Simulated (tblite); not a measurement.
# Geometry relaxation of C4H15PSi3 (part 1 of 4)

The run: geometry relaxation of C4H15PSi3. Method and program: GFN2-xTB geometry optimisation, gas phase (tblite 0.8.0).

It belongs to a series of runs on one base structure; here: constitutional isomer.

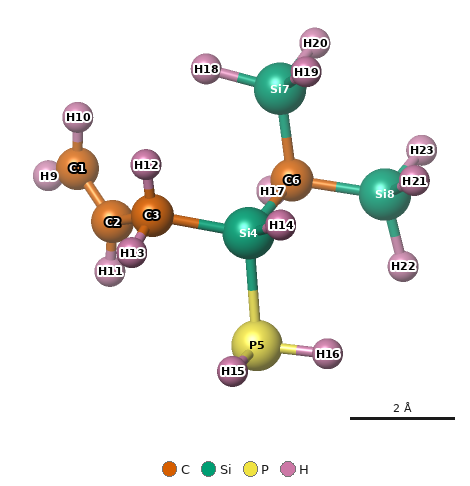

**Figure 1.** The starting structure (ball-and-stick view, seen at a tilt; atoms are numbered from 1 in the order of the input).

## Summary

- outcome: converged
- total energy: −649.3874 eV
- hardware: 1 CPU thread, shared host
- wall time: 6.3 s
- peak memory: 0.18 GiB

## Input
```
{"job": {"kind": "relax", "xc": "GFN2-xTB", "basis": "xTB"}, "charge": 0, "multiplicity": 1}
C      3.210000    -0.863400    -0.172900
C      2.506500     0.291800    -0.164600
C      1.549600     0.667300     0.933400
Si    -0.254600     0.903200     0.358300
P     -0.231800     2.731600    -0.933700
C     -0.952100    -0.544100    -0.543600
Si    -0.875500    -2.016100     0.556700
Si    -2.732900    -0.266100    -0.847600
H      3.908000    -1.077500    -0.972000
H      3.087100    -1.610200     0.611400
H      2.678600     1.005900    -0.956700
H      1.555800    -0.071200     1.741500
H      1.876800     1.614300     1.386200
H     -1.071500     1.262200     1.544700
H      0.081800     3.673100     0.077900
H     -1.623900     2.993200    -0.904300
H     -0.405500    -0.725800    -1.470700
H      0.525600    -2.370100     0.895500
H     -1.592800    -1.802800     1.849800
H     -1.444700    -3.211600    -0.102700
H     -3.506900    -0.007200     0.399600
H     -2.956200     0.886700    -1.755900
H     -3.336100    -1.436200    -1.520200
```

The first line tells a small driver script what to run in tblite; the rest is the geometry in Å.

Launched with:
```bash
OMP_NUM_THREADS=1 python <driver script> task.json out
```

## What the program printed
```
step      E/eV     max force
  0    -648.96762    2.444
  1    -649.15366    1.354
  2    -649.22771    0.739
  3    -649.25080    0.415
  4    -649.27892    0.550
  5    -649.29719    0.492
  6    -649.30693    0.239
  7    -649.31166    0.143
  8    -649.31551    0.178
  9    -649.31966    0.168
 10    -649.32339    0.153
 11    -649.32690    0.170
 12    -649.33046    0.171
 13    -649.33442    0.194
 14    -649.33850    0.177
 15    -649.34174    0.145
 16    -649.34375    0.086
 17    -649.34514    0.110
 18    -649.34658    0.092
 19    -649.34851    0.111
 20    -649.35098    0.143
 21    -649.35362    0.134
 22    -649.35584    0.092
 23    -649.35756    0.094
 24    -649.35921    0.100
 25    -649.36091    0.101
 26    -649.36246    0.096
 27    -649.36366    0.082
 28    -649.36455    0.065
 29    -649.36532    0.085
 30    -649.36610    0.106
 31    -649.36682    0.093
 32    -649.36741    0.054
 33    -649.36788    0.049
 34    -649.36827    0.048
 35    -649.36863    0.039
 36    -649.36896    0.041
 37    -649.36927    0.055
 38    -649.36963    0.059
 39    -649.37007    0.053
 40    -649.37060    0.059
 41    -649.37119    0.064
 42    -649.37182    0.081
 43    -649.37240    0.071
 44    -649.37290    0.054
 45    -649.37330    0.049
 46    -649.37363    0.052
 47    -649.37393    0.061
 48    -649.37418    0.042
 49    -649.37435    0.032
 50    -649.37447    0.024
 51    -649.37458    0.034
 52    -649.37468    0.033
 53    -649.37477    0.021
 54    -649.37486    0.019
 55    -649.37497    0.032
 56    -649.37514    0.042
 57    -649.37536    0.042
 58    -649.37560    0.035
 59    -649.37580    0.033
 60    -649.37599    0.030
 61    -649.37620    0.035
 62    -649.37644    0.039
 63    -649.37670    0.033
 64    -649.37694    0.031
 65    -649.37719    0.045
 66    -649.37750    0.049
 67    -649.37787    0.041
 68    -649.37832    0.053
 69    -649.37886    0.058
 70    -649.37949    0.062
 71    -649.38012    0.060
 72    -649.38058    0.046
 73    -649.38091    0.040
 74    -649.38124    0.040
 75    -649.38155    0.044
 76    -649.38172    0.038
 77    -649.38177    0.056
 78    -649.38190    0.021
 79    -649.38198    0.016
 80    -649.38210    0.019
 81    -649.38217    0.023
 82    -649.38224    0.023
 83    -649.38231    0.020
 84    -649.38243    0.021
 85    -649.38256    0.022
 86    -649.38267    0.022
 87    -649.38275    0.022
 88    -649.38283    0.022
 89    -649.38296    0.027
 90    -649.38315    0.034
 91    -649.38337    0.035
 92    -649.38353    0.029
 93    -649.38366    0.028
 94    -649.38378    0.024
 95    -649.38396    0.029
 96    -649.38417    0.029
 97    -649.38439    0.039
 98    -649.38458    0.043
 99    -649.38473    0.030
100    -649.38488    0.027
101    -649.38501    0.021
102    -649.38510    0.024
103    -649.38518    0.031
104    -649.38526    0.023
105    -649.38537    0.024
106    -649.38548    0.027
107    -649.38560    0.023
108    -649.38568    0.027
109    -649.38572    0.016
110    -649.38575    0.014
111    -649.38580    0.017
112    -649.38587    0.021
113    -649.38598    0.027
114    -649.38610    0.033
115    -649.38624    0.029
116    -649.38635    0.018
117    -649.38643    0.020
118    -649.38648    0.017
119    -649.38654    0.023
120    -649.38663    0.025
121    -649.38675    0.027
122    -649.38685    0.019
123    -649.38692    0.014
124    -649.38695    0.013
125    -649.38699    0.012
126    -649.38704    0.014
127    -649.38710    0.016
128    -649.38715    0.014
129    -649.38719    0.011
130    -649.38722    0.013
131    -649.38726    0.011
132    -649.38730    0.015
133    -649.38734    0.013
134    -649.38736    0.009
```

## Trajectory as extended XYZ (Å, eV, eV/Å), 36 of the 135 frames kept, from step=0 to step=134
```
23
Properties=species:S:1:pos:R:3:forces:R:3 step=0 energy=-648.96762
C     3.2100   -0.8634   -0.1729   -0.9110   1.2360   0.0600
C     2.5065    0.2918   -0.1646    0.7320  -1.5520   0.6310
C     1.5496    0.6673    0.9334    0.3660   0.0560  -0.0010
Si   -0.2546    0.9032    0.3583    0.4940   1.4460   0.6430
P    -0.2318    2.7316   -0.9337   -0.2980   0.6590  -0.1400
C    -0.9521   -0.5441   -0.5436    0.7300  -0.1530  -0.5600
Si   -0.8755   -2.0161    0.5567    0.4300  -1.8110   1.2210
Si   -2.7329   -0.2661   -0.8476   -2.2670   0.4810  -0.7760
H     3.9080   -1.0775   -0.9720   -0.1540  -0.0490   0.2050
H     3.0871   -1.6102    0.6114    0.0890   0.3020  -0.3440
H     2.6786    1.0059   -0.9567   -0.2040   0.1150   0.0600
H     1.5558   -0.0712    1.7415    0.1630  -0.0090  -0.2450
H     1.8768    1.6143    1.3862   -0.0290  -0.1430  -0.1880
H    -1.0715    1.2622    1.5447    0.0670  -0.2240   0.0410
H     0.0818    3.6731    0.0779   -0.2550  -0.4830  -0.3420
H    -1.6239    2.9932   -0.9043    0.6640  -0.0940   0.1390
H    -0.4055   -0.7258   -1.4707   -0.0650   0.0200   0.0460
H     0.5256   -2.3701    0.8955   -0.2910   0.1090  -0.0770
H    -1.5928   -1.8028    1.8498    0.2110  -0.0060  -0.4640
H    -1.4447   -3.2116   -0.1027    0.0330   0.2310   0.0870
H    -3.5069   -0.0072    0.3996    0.3090  -0.0780  -0.3280
H    -2.9562    0.8867   -1.7559    0.0810  -0.1860   0.2010
H    -3.3361   -1.4362   -1.5202    0.1040   0.1360   0.1310
23
Properties=species:S:1:pos:R:3:forces:R:3 step=4 energy=-649.27892
C     3.1940   -0.8493   -0.1739    0.1050  -0.2330   0.0410
C     2.5176    0.2803   -0.1417   -0.1490   0.1770   0.1020
C     1.5688    0.6693    0.9367   -0.0610   0.0660   0.0450
Si   -0.2341    0.9626    0.3671   -0.0660  -0.0650  -0.1040
P    -0.2314    2.7695   -0.9629    0.1520  -0.0090  -0.2510
C    -0.9598   -0.5493   -0.5270    0.0690   0.0260  -0.0800
Si   -0.8545   -2.0811    0.5937    0.0730   0.0450  -0.1170
Si   -2.8016   -0.2521   -0.8822    0.0760  -0.0170  -0.0940
H     3.8934   -1.0790   -0.9583   -0.0220  -0.0080  -0.0690
H     3.0916   -1.5959    0.5961   -0.0080  -0.0140   0.0440
H     2.6577    1.0008   -0.9347   -0.0850   0.1450  -0.0300
H     1.5686   -0.0765    1.7286    0.0580  -0.0510   0.0080
H     1.8891    1.6129    1.3770    0.1760   0.0600   0.0360
H    -1.0683    1.2476    1.5590    0.1130  -0.0550   0.0310
H     0.0610    3.6495    0.0614   -0.0660   0.0430   0.0260
H    -1.5910    2.9918   -0.8885    0.0070   0.0370   0.0860
H    -0.4076   -0.7258   -1.4714   -0.2910   0.0680   0.4620
H     0.5345   -2.3742    0.9001    0.1770  -0.1020   0.0670
H    -1.5840   -1.8046    1.8310    0.0050  -0.0480   0.0330
H    -1.4502   -3.2151   -0.1023   -0.0440  -0.1310  -0.0120
H    -3.4954   -0.0094    0.3856   -0.0280   0.0160  -0.0500
H    -2.9597    0.8984   -1.7610   -0.0690   0.1260  -0.1000
H    -3.3434   -1.4434   -1.5222   -0.1190  -0.0760  -0.0740
23
Properties=species:S:1:pos:R:3:forces:R:3 step=8 energy=-649.31551
C     3.1904   -0.8508   -0.1709   -0.0560   0.1040  -0.0060
C     2.5139    0.2857   -0.1327    0.0080  -0.0430  -0.0610
C     1.5688    0.6789    0.9468    0.0600   0.0000  -0.0020
Si   -0.2334    0.9732    0.3563    0.0760   0.0200   0.0410
P    -0.2154    2.7807   -0.9961   -0.0280  -0.0560   0.1150
C    -0.9750   -0.5450   -0.5051   -0.1240  -0.0020   0.1280
Si   -0.8382   -2.0941    0.5897    0.0010  -0.0190   0.0330
Si   -2.8097   -0.2507   -0.9048   -0.0270   0.0010  -0.0060
H     3.8834   -1.0805   -0.9638   -0.0670   0.0070  -0.0030
H     3.0918   -1.5971    0.6015   -0.0010   0.0270   0.0060
H     2.6379    1.0150   -0.9261   -0.0190  -0.0040   0.0250
H     1.5786   -0.0814    1.7270   -0.0310   0.0630   0.0350
H     1.9171    1.6188    1.3813    0.0230  -0.0330   0.0500
H    -1.0484    1.2363    1.5665    0.0780   0.0250  -0.0030
H     0.0475    3.6462    0.0540    0.0550   0.0200  -0.0580
H    -1.5758    2.9957   -0.8750    0.0110  -0.0030  -0.0540
H    -0.4343   -0.7211   -1.4322    0.0520  -0.0270  -0.1030
H     0.5585   -2.3914    0.9096   -0.0380  -0.0460  -0.0250
H    -1.5769   -1.8155    1.8270    0.0610  -0.0850  -0.0080
H    -1.4545   -3.2326   -0.1013    0.0700   0.0130   0.0410
H    -3.4967   -0.0076    0.3693   -0.0520   0.0180  -0.0870
H    -2.9713    0.9166   -1.7767   -0.0230  -0.0490  -0.0190
H    -3.3629   -1.4524   -1.5342   -0.0270   0.0670  -0.0390
23
Properties=species:S:1:pos:R:3:forces:R:3 step=11 energy=-649.32690
C     3.1860   -0.8459   -0.1694   -0.0390   0.0100  -0.0510
C     2.5067    0.2877   -0.1380    0.0400   0.0450   0.0730
C     1.5750    0.6843    0.9516    0.0420  -0.0090   0.0220
Si   -0.2239    0.9729    0.3605    0.0240  -0.0240   0.0170
P    -0.2132    2.7705   -0.9891    0.0310   0.0240  -0.0540
C    -0.9886   -0.5425   -0.4886    0.0450  -0.0410  -0.0610
Si   -0.8310   -2.0992    0.5912   -0.0270   0.0040   0.0170
Si   -2.8171   -0.2495   -0.9151    0.0270  -0.0040   0.0360
H     3.8682   -1.0797   -0.9703   -0.0410  -0.0130   0.0030
H     3.0907   -1.5925    0.6063    0.0000   0.0930  -0.0490
H     2.6282    1.0259   -0.9249   -0.0190  -0.0750   0.0150
H     1.5765   -0.0721    1.7350    0.0090  -0.0040   0.0100
H     1.9341    1.6164    1.3942   -0.0070   0.0010  -0.0060
H    -1.0232    1.2377    1.5671   -0.0400   0.0590   0.1540
H     0.0547    3.6526    0.0428    0.0510   0.0180  -0.0120
H    -1.5704    2.9969   -0.8808   -0.0240  -0.0160  -0.0250
H    -0.4456   -0.7217   -1.4187    0.0150  -0.0040  -0.0350
H     0.5605   -2.4075    0.9081    0.0350  -0.0230  -0.0270
H    -1.5636   -1.8369    1.8277   -0.0010  -0.0500   0.1030
H    -1.4425   -3.2383   -0.0934    0.0260  -0.0420  -0.0260
H    -3.5097   -0.0026    0.3470   -0.1200   0.0380   0.0390
H    -2.9802    0.9128   -1.7861   -0.0020   0.0220  -0.0740
H    -3.3761   -1.4423   -1.5471   -0.0240  -0.0090  -0.0680
23
Properties=species:S:1:pos:R:3:forces:R:3 step=15 energy=-649.34174
C     3.1714   -0.8375   -0.1794    0.0330  -0.0300   0.0130
C     2.5069    0.3007   -0.1289   -0.0180   0.0010  -0.0180
C     1.5882    0.6917    0.9677   -0.0760   0.0220   0.0390
Si   -0.2133    0.9707    0.3759   -0.1280   0.0480   0.0490
P    -0.2039    2.7625   -0.9928    0.0090  -0.0210  -0.0240
C    -0.9962   -0.5460   -0.4765    0.0140   0.0280   0.0120
Si   -0.8259   -2.1096    0.5997   -0.0010  -0.0300   0.0120
Si   -2.8267   -0.2462   -0.9229   -0.0310   0.0210   0.0010
H     3.8385   -1.0826   -0.9851    0.0170  -0.0130  -0.0900
H     3.0885   -1.5681    0.6060   -0.0050  -0.0710   0.0550
H     2.6094    1.0277   -0.9234   -0.0050   0.0600  -0.0500
H     1.5789   -0.0637    1.7504    0.0750  -0.0610   0.0150
H     1.9559    1.6175    1.4122   -0.0450   0.0690   0.0140
H    -0.9938    1.2534    1.6028    0.0090   0.0070  -0.0010
H     0.0773    3.6642    0.0218    0.0010  -0.0280  -0.0300
H    -1.5644    2.9934   -0.8950    0.0490  -0.0150   0.0110
H    -0.4560   -0.7243   -1.4105    0.0100   0.0060   0.0200
H     0.5702   -2.4346    0.8979   -0.0090   0.0410  -0.0310
H    -1.5439   -1.8808    1.8548    0.0180  -0.0200   0.0270
H    -1.4190   -3.2570   -0.0896   -0.0100  -0.0080  -0.0300
H    -3.5577    0.0136    0.3216   -0.0200   0.0040  -0.0360
H    -2.9911    0.9087   -1.8154    0.0560  -0.0470   0.0220
H    -3.3981   -1.4269   -1.5812    0.0560   0.0400   0.0190
23
Properties=species:S:1:pos:R:3:forces:R:3 step=19 energy=-649.34851
C     3.1694   -0.8360   -0.1813   -0.0370   0.0260  -0.0050
C     2.5024    0.3044   -0.1287   -0.0280   0.0000   0.0090
C     1.5845    0.6960    0.9771    0.0420  -0.0300  -0.0490
Si   -0.2257    0.9762    0.3895    0.0930  -0.0600   0.0100
P    -0.1969    2.7526   -0.9984    0.0180  -0.0460  -0.0030
C    -1.0002   -0.5446   -0.4675   -0.0150  -0.0100   0.0450
Si   -0.8267   -2.1166    0.6036   -0.0110   0.0190  -0.0230
Si   -2.8302   -0.2427   -0.9223    0.0470  -0.0070   0.0120
H     3.8249   -1.0850   -1.0018   -0.0670   0.0210   0.0690
H     3.0884   -1.5683    0.6094    0.0250   0.0390  -0.0800
H     2.6005    1.0342   -0.9271   -0.0220  -0.0450   0.0530
H     1.5950   -0.0679    1.7562    0.0110   0.0550  -0.0360
H     1.9499    1.6276    1.4201   -0.0630  -0.0490  -0.0270
H    -0.9869    1.2633    1.6221   -0.0530   0.0200   0.0310
H     0.0872    3.6624    0.0069    0.0130  -0.0140  -0.0190
H    -1.5541    2.9895   -0.8990   -0.0010   0.0050  -0.0060
H    -0.4568   -0.7227   -1.4022   -0.0200   0.0340   0.0820
H     0.5730   -2.4350    0.8867    0.0090   0.0350  -0.0200
H    -1.5319   -1.9025    1.8705    0.0190  -0.0180  -0.0170
H    -1.4123   -3.2645   -0.0948   -0.0150   0.0210  -0.0090
H    -3.5820    0.0214    0.3064   -0.0150   0.0080   0.0020
H    -2.9818    0.9007   -1.8241    0.0470   0.0420  -0.0170
H    -3.3942   -1.4154   -1.5911    0.0220  -0.0440  -0.0020
23
Properties=species:S:1:pos:R:3:forces:R:3 step=23 energy=-649.35756
C     3.1549   -0.8272   -0.1861   -0.0410  -0.0240  -0.0450
C     2.4871    0.3107   -0.1282    0.0250   0.0290   0.0180
C     1.5849    0.6973    0.9846   -0.0320  -0.0010   0.0500
Si   -0.2282    0.9730    0.4200   -0.0430  -0.0120   0.0410
P    -0.1810    2.7201   -1.0064   -0.0190  -0.0290   0.0270
C    -1.0138   -0.5418   -0.4333    0.0100   0.0120   0.0190
Si   -0.8281   -2.1277    0.6061    0.0290  -0.0220   0.0210
Si   -2.8299   -0.2366   -0.9223   -0.0410   0.0120  -0.0340
H     3.7853   -1.0829   -1.0188    0.0470   0.0220  -0.0460
H     3.0936   -1.5624    0.5995   -0.0230   0.0020   0.0240
H     2.5771    1.0393   -0.9238   -0.0220   0.0180  -0.0570
H     1.6256   -0.0631    1.7609   -0.0600  -0.0280   0.0670
H     1.9266    1.6349    1.4277    0.0570   0.0180  -0.0290
H    -0.9835    1.2840    1.6574   -0.0010  -0.0070  -0.0530
H     0.1092    3.6545   -0.0266    0.0500  -0.0140  -0.0030
H    -1.5333    2.9832   -0.9083   -0.0110  -0.0180  -0.0280
H    -0.4638   -0.7105   -1.3644    0.0090   0.0200   0.0170
H     0.5805   -2.4266    0.8610    0.0310   0.0110  -0.0140
H    -1.5045   -1.9476    1.8915   -0.0230  -0.0060   0.0010
H    -1.4051   -3.2710   -0.1057   -0.0290   0.0230  -0.0080
H    -3.6268    0.0369    0.2756    0.0160   0.0050   0.0120
H    -2.9512    0.8971   -1.8424    0.0470   0.0460   0.0060
H    -3.3805   -1.4065   -1.6079    0.0250  -0.0570   0.0130
```

Hardware used: one thread of Intel Xeon at 2.5 GHz. The machine was shared with other jobs.
